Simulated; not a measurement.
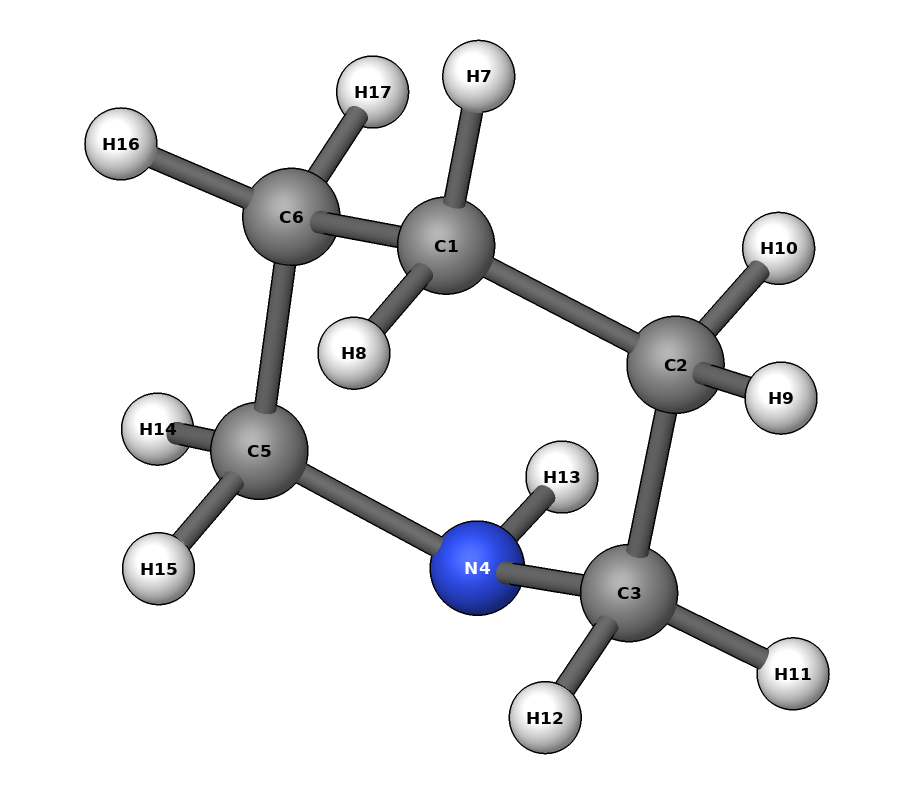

The questions are on Mulliken charges. Computed geometry: PBE0-D4/def2-TZVP optimisation. No frequency run is at hand to confirm it as a minimum. Level of theory: RKS B3LYP-D4/def2-TZVPP.

Which atom carries the highest charge (most positive or least negative)?

Answer. H13 (0.10 e).

And the lowest?

Answer. N4 (−0.24 e).

Give the Mulliken charges atom by atom.

| atom | value (e) |
| --- | --- |
| C1 | −0.10 |
| C2 | −0.10 |
| C3 | −0.07 |
| N4 | −0.24 |
| C5 | −0.07 |
| C6 | −0.10 |
| H7 | 0.06 |
| H8 | 0.06 |
| H9 | 0.05 |
| H10 | 0.04 |
| H11 | 0.07 |
| H12 | 0.06 |
| H13 | 0.10 |
| H14 | 0.07 |
| H15 | 0.06 |
| H16 | 0.05 |
| H17 | 0.04 |

Mulliken values depend strongly on the basis set and can even reverse the polarity of a bond.

Time and hardware: the B3LYP-D4/def2-TZVPP single point behind this (17 atoms in its input) took 5.5 s of wall time on one NVIDIA H100 GPU, with 2 threads of AMD EPYC 7R13. The host and GPU were shared, so the time is rough. The program was a development build.
